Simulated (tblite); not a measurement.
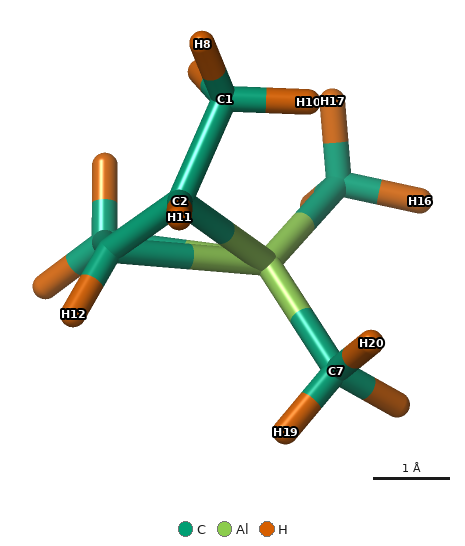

Fig. 1: The structure (stick view, seen at a tilt; atoms are numbered from 1 in the order of the input). Sticks mark near contacts.

**Run report: C$_{6}$H$_{13}$Al, relaxed scan**

System: C$_{6}$H$_{13}$Al.
Method: GFN2-xTB relaxed scan under a harmonic restraint, gas phase (tblite 0.8.0).

## Input file
```
{"job": {"xc": "GFN2-xTB", "basis": "xTB", "coordinate": [["d", [4, 3], 1], ["d", [4, 1], -1]], "kind": "drive"}, "charge": 0, "multiplicity": 1}
C      1.667585    -0.573277     1.031962
C      1.451134     0.599999     0.108708
C      1.084798     0.507577    -1.212670
C      0.250377    -0.534512    -1.748340
Al    -0.752029     0.111025     0.127846
C     -1.586696    -1.545297     0.851805
C     -1.334562     1.922102     0.713643
H      2.712929    -0.629088     1.338429
H      1.395143    -1.511243     0.550631
H      1.066430    -0.467379     1.947634
H      2.026095     1.475710     0.392821
H      1.175907     1.414004    -1.802846
H      0.537798    -1.553643    -1.486435
H      0.046349    -0.456144    -2.808866
H     -2.209186    -2.013944     0.084079
H     -2.258897    -1.286785     1.673692
H     -0.919090    -2.326674     1.221500
H     -2.388126     1.913639     1.004826
H     -1.221109     2.677889    -0.070006
H     -0.775859     2.292807     1.579987
```

The first line tells a small driver script what to run in tblite; the rest is the geometry in Å.

Launched with:
```bash
OMP_NUM_THREADS=1 python <driver script> task.json out
```

## Output
```
point  coordinate     E/eV
  0     -0.224     -556.64571
  1     -0.374     -556.76089
  2     -0.518     -556.85311
  3     -0.664     -556.93192
  4     -0.808     -556.98482
  5     -0.957     -557.02884
  6     -1.106     -557.06196
  7     -1.248     -557.07138
```

## Summary

| quantity | value |
| --- | --- |
| outcome | converged |
| hardware | 1 CPU thread, shared host |
| wall time | 3.1 s |
| peak memory | 0.2 GiB |

Hardware used: one thread of Intel Xeon Platinum 8175M. The machine was shared with other jobs.
